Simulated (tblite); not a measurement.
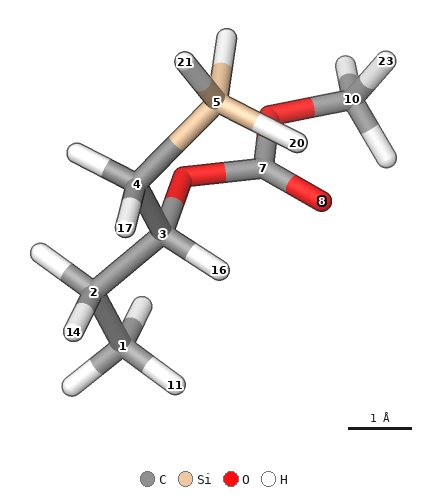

Figure 1. The structure as given in the input (stick view, seen at a tilt; atoms are numbered from 1 in the order of the input). Bond lengths as drawn: C–C 1.52 to 1.53 Å, C–H 1.09 to 1.10 Å, C–O 1.20 to 1.44 Å, C–Si 1.91 Å and H–Si 1.46 to 1.47 Å.

Frequency calculation, with input and output: C$_{6}$H$_{14}$O$_{3}$Si

- system: C$_{6}$H$_{14}$O$_{3}$Si
- method: GFN2-xTB harmonic vibrations, gas phase (tblite 0.8.0)

It belongs to a series of runs on one base structure; here: CH2 inserted into a C-Si bond.

Input:
```
{"job": {"kind": "ir", "xc": "GFN2-xTB", "basis": "xTB"}, "charge": 0, "multiplicity": 1}
C     -0.098331    -2.876501     0.299362
C     -1.210616    -1.948242    -0.173198
C     -0.910040    -0.481645     0.141990
C     -2.055724     0.445880    -0.240774
Si    -1.617337     2.291732    -0.045334
O      0.267059    -0.114865    -0.602096
C      1.237313     0.492577     0.061762
O      1.229527     0.799686     1.221539
O      2.254545     0.708066    -0.777862
C      3.382499     1.363933    -0.215151
H      0.039135    -2.790613     1.375403
H      0.838366    -2.621713    -0.190710
H     -0.341267    -3.908955     0.060748
H     -2.150428    -2.216419     0.312678
H     -1.339420    -2.047743    -1.252685
H     -0.680054    -0.366899     1.208573
H     -2.916487     0.193496     0.379465
H     -2.336626     0.241539    -1.275549
H     -0.544363     2.661261    -0.969652
H     -1.240131     2.570680     1.337599
H     -2.823052     3.046227    -0.397121
H      4.169643     1.294958    -0.961250
H      3.148287     2.408864    -0.002358
H      3.685768     0.874459     0.712179
```

The first line tells a small driver script what to run in tblite; the rest is the geometry in Å.

Machine: 1 CPU thread, shared host.

Launch command:
```bash
OMP_NUM_THREADS=1 python <driver script> task.json out
```

What the program printed:
```
mode    cm-1     km/mol
  1     -20.3      0.79
  2      35.0      0.08
  3      49.2      1.01
  4      65.2      1.44
  5      97.7      1.65
  6     123.6      2.73
  7     145.7      2.29
  8     159.0      2.25
  9     168.7      3.42
 10     221.4      0.92
 11     248.0      1.67
 12     307.1     18.72
 13     321.9      1.02
 14     416.2      6.57
 15     455.5      7.38
 16     481.1      4.76
 17     516.7     37.42
 18     570.9     38.71
 19     686.1      5.62
 20     717.1     77.39
 21     755.4     17.03
 22     774.4     65.76
 23     783.3    199.74
 24     793.9    207.13
 25     807.0    201.42
 26     814.5     71.23
 27     920.1     15.45
 28     958.0     90.96
 29     978.3     39.60
 30    1043.2     10.18
 31    1080.0     21.72
 32    1098.3     31.73
 33    1114.3      2.12
 34    1125.0      0.40
 35    1128.2     43.95
 36    1157.9     11.15
 37    1184.6     68.28
 38    1213.9    755.19
 39    1233.0     23.16
 40    1257.1      4.57
 41    1304.5      9.49
 42    1322.7     11.51
 43    1347.2      3.05
 44    1387.3     12.35
 45    1411.8      2.03
 46    1441.7      8.33
 47    1462.5      0.54
 48    1464.6      5.87
 49    1471.0      0.99
 50    1497.9      3.37
 51    1504.9      3.31
 52    1795.4    456.30
 53    2256.7    395.75
 54    2268.5    231.08
 55    2300.7    257.36
 56    2917.0     15.12
 57    2976.3     12.78
 58    2976.5     26.26
 59    2983.0     31.17
 60    2988.0     20.11
 61    2988.6     18.55
 62    2992.9     42.14
 63    3032.0     41.04
 64    3039.1     43.14
 65    3044.3     27.46
 66    3044.7      4.22
```

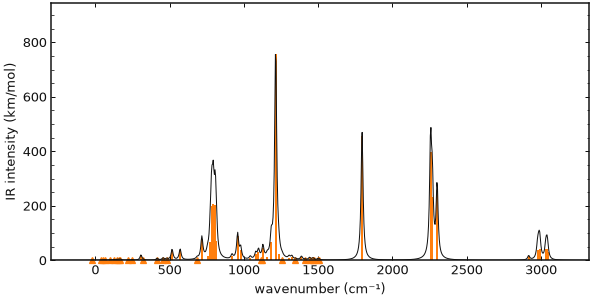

Figure 2. Harmonic infrared spectrum, unscaled: sticks (degenerate modes added up, dark ones marked on the axis) with a Lorentzian envelope of 16 cm⁻¹ full width, scaled to the tallest stick; imaginary modes are drawn at negative wavenumbers. 66 modes from 20i to 3045 cm⁻¹, 1 imaginary beyond 8i (20i cm⁻¹): not a clean minimum; so soft a mode can be a shallow saddle, an incomplete relaxation or noise of the force constants. The strongest line is at 1214 cm⁻¹ (755 km/mol).

Summary:

```csv
quantity,value
outcome,converged
total energy,−923.8549 eV
zero-point energy,118.9780 kcal/mol
wall time,1.5 s
peak memory,0.18 GiB
```

Hardware used: one thread of Intel Xeon Platinum 8488C. The machine was shared with other jobs.
